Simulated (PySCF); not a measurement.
# Geometry relaxation of CH₄BrNSi

CH₄BrNSi, computed with PBE0-D3(BJ)/def2-SVP geometry optimisation, gas phase (PySCF 2.14.0).

It belongs to a series of runs on one base structure; here: H on Si replaced by Br.

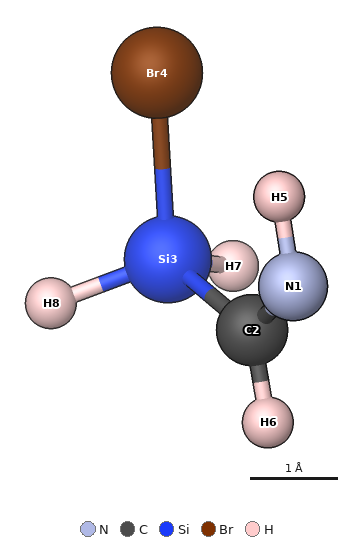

The starting structure (ball-and-stick view, seen at a tilt; atoms are numbered from 1 in the order of the input).

**Input file**
```
{"job": {"xc": "PBE0", "basis": "def2-SVP", "d3": "d3bj", "grid": 1, "shake": 0.01, "kind": "geom"}, "charge": 0, "multiplicity": 1}
N      1.870860     0.060930     0.012010
C      0.807610    -0.623700    -0.007710
Si    -1.034000    -0.071680    -0.017170
Br    -0.923610     2.150750     0.002430
H      1.699850     1.091300     0.008420
H      0.987750    -1.689050    -0.020000
H     -1.676380    -0.464930    -1.235910
H     -1.676940    -0.472750     1.205450
```

The first line tells a small driver script what to run in PySCF; the rest is the geometry in Å.

Launched with:
```bash
OMP_NUM_THREADS=1 python <driver script> task.json out
```

**Log**
```
step   0  E = -2957.92094915  max force = 0.033793
step   1  E = -2957.92572222  max force = 0.004892
step   2  E = -2957.92576493  max force = 0.002807
step   3  E = -2957.92585348  max force = 0.001247
step   4  E = -2957.92586887  max force = 0.001237
step   5  E = -2957.92588964  max force = 0.000302
step   6  E = -2957.92589150  max force = 0.000104
optimisation converged
```

**Trajectory as extended XYZ (Å, eV, eV/Å), 7 frames, from step=0 to step=6**
```
8
Properties=species:S:1:pos:R:3:forces:R:3 step=0 energy=-80489.12876
N     1.8709    0.0609    0.0120    0.1941   0.9099  -0.0437
C     0.8076   -0.6237   -0.0077   -0.3515   0.5006  -0.0255
Si   -1.0340   -0.0717   -0.0172    1.7377   0.9444   0.1437
Br   -0.9236    2.1507    0.0024   -0.0540   0.1995  -0.0123
H     1.6999    1.0913    0.0084   -0.1850  -0.5709   0.0424
H     0.9878   -1.6890   -0.0200   -0.0835  -1.0529   0.0170
H    -1.6764   -0.4649   -1.2359   -0.6523  -0.4727  -0.8481
H    -1.6769   -0.4728    1.2054   -0.6054  -0.4579   0.7265
8
Properties=species:S:1:pos:R:3:forces:R:3 step=1 energy=-80489.25865
N     1.7881    0.8169    0.4729   -0.0902  -0.0030   0.0337
C     0.7253    0.1208    0.4536    0.1104   0.1088   0.0351
Si   -1.0561    0.7836    0.4778   -0.0680  -0.2515  -0.0589
Br   -0.9543    3.0071    0.4928    0.0464  -0.0184   0.0073
H     1.5519    1.8204    0.5124    0.0572  -0.0233  -0.0369
H     0.8533   -0.9819    0.4218   -0.0661   0.0726  -0.0190
H    -1.7937    0.3242   -0.7359    0.0087   0.0675   0.0147
H    -1.7822    0.3098    1.6899    0.0017   0.0473   0.0240
8
Properties=species:S:1:pos:R:3:forces:R:3 step=2 energy=-80489.25981
N     1.7996    0.8095    0.4803   -0.1247   0.0470  -0.0621
C     0.7219    0.1377    0.4610    0.1444  -0.0767  -0.0146
Si   -1.0675    0.7715    0.4765    0.0060  -0.0026  -0.0244
Br   -0.9599    2.9936    0.5025    0.0143   0.0538   0.0027
H     1.5981    1.8203    0.4917   -0.0327   0.0015   0.0542
H     0.8382   -0.9639    0.4271   -0.0422  -0.0341   0.0393
H    -1.8014    0.3283   -0.7431    0.0128   0.0104   0.0026
H    -1.7968    0.3038    1.6893    0.0223   0.0006   0.0021
8
Properties=species:S:1:pos:R:3:forces:R:3 step=3 energy=-80489.26222
N     1.7909    0.8161    0.4803   -0.0328   0.0118  -0.0553
C     0.7230    0.1301    0.4605    0.0641  -0.0196  -0.0140
Si   -1.0632    0.7709    0.4760   -0.0269  -0.0359  -0.0199
Br   -0.9430    2.9931    0.5020    0.0095   0.0396   0.0026
H     1.5743    1.8238    0.4930   -0.0166  -0.0047   0.0480
H     0.8428   -0.9713    0.4272   -0.0115  -0.0125   0.0362
H    -1.7994    0.3315   -0.7433    0.0028   0.0148  -0.0004
H    -1.7931    0.3067    1.6897    0.0114   0.0065   0.0027
8
Properties=species:S:1:pos:R:3:forces:R:3 step=4 energy=-80489.26264
N     1.7866    0.8179    0.4718    0.0131   0.0036   0.0636
C     0.7241    0.1249    0.4542   -0.0113  -0.0162   0.0143
Si   -1.0622    0.7694    0.4732   -0.0098  -0.0109   0.0121
Br   -0.9283    2.9932    0.4957    0.0014   0.0104   0.0039
H     1.5605    1.8226    0.5132    0.0015   0.0064  -0.0580
H     0.8458   -0.9765    0.4278    0.0026  -0.0029  -0.0339
H    -1.8065    0.3357   -0.7428    0.0051   0.0071  -0.0023
H    -1.7877    0.3136    1.6924   -0.0026   0.0026   0.0002
8
Properties=species:S:1:pos:R:3:forces:R:3 step=5 energy=-80489.26320
N     1.7855    0.8171    0.4766    0.0112  -0.0074  -0.0054
C     0.7239    0.1224    0.4580   -0.0156   0.0035  -0.0015
Si   -1.0620    0.7696    0.4738   -0.0043  -0.0066   0.0013
Br   -0.9234    2.9938    0.5026    0.0004   0.0006   0.0019
H     1.5575    1.8221    0.4995    0.0041   0.0014   0.0030
H     0.8459   -0.9790    0.4302    0.0052   0.0016   0.0046
H    -1.8036    0.3416   -0.7456   -0.0006   0.0060  -0.0024
H    -1.7915    0.3132    1.6903   -0.0004   0.0010  -0.0014
8
Properties=species:S:1:pos:R:3:forces:R:3 step=6 energy=-80489.26325
N     1.7864    0.8141    0.4761    0.0009  -0.0021  -0.0053
C     0.7229    0.1221    0.4581   -0.0025   0.0003  -0.0009
Si   -1.0626    0.7707    0.4737    0.0000   0.0007   0.0004
Br   -0.9228    2.9948    0.5049    0.0015   0.0007   0.0019
H     1.5618    1.8199    0.4984   -0.0001  -0.0024   0.0029
H     0.8435   -0.9794    0.4313    0.0003  -0.0008   0.0038
H    -1.8040    0.3449   -0.7467    0.0001   0.0043  -0.0017
H    -1.7930    0.3138    1.6895   -0.0003  -0.0007  -0.0011
```

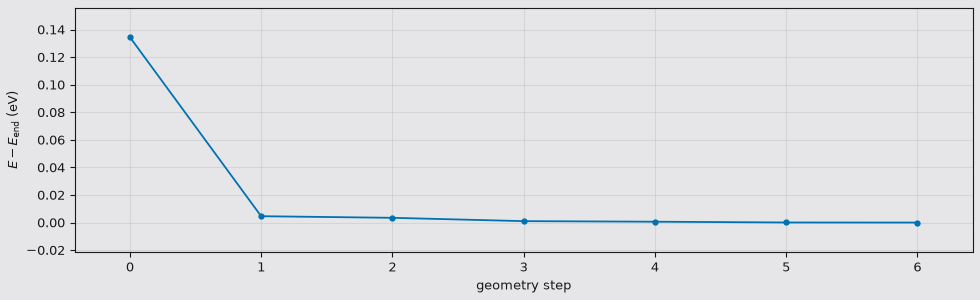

Progress of the relaxation, step by step (steps are counted from 0).

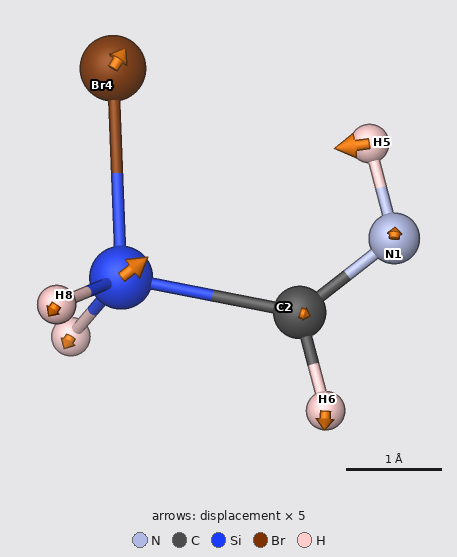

The starting structure with the displacements as orange arrows, magnified 5 times (ball-and-stick view, seen on its broad side). The two geometries are laid on each other by the best rigid fit. Over 6 geometry steps the energy falls by 0.134 eV. Largest force component: 1.7 eV/Å at the start, 0.0053 eV/Å at the end. The atom that moves furthest after the best rigid fit is H5 (0.077 Å). By element the largest moves are H 0.077 Å, Si 0.073 Å, Br 0.054 Å, N 0.027 Å, C 0.025 Å. Among the contacts that change: Si3–H7 1.433 → 1.490 Å, Si3–H8 1.438 → 1.490 Å, C2–H6 1.081 → 1.108 Å, C2–Si3 1.923 → 1.900 Å. Among the angles that change: H7–Si3–H8 116.5° → 109.7°, N1–C2–H6 113.2° → 116.8°, N1–C2–Si3 130.5° → 127.0°. (Atoms are counted from 1 in the order of the input.)

**Key numbers**

- outcome: converged
- total energy: −2957.925891 hartree
- dipole moment: 1.86 D
- point group: Cs
- hardware: 1 CPU thread, shared host
- wall time: 24 s
- peak memory: 0.41 GiB

Hardware used: one thread of Arm Neoverse V1. The machine was shared with other jobs.
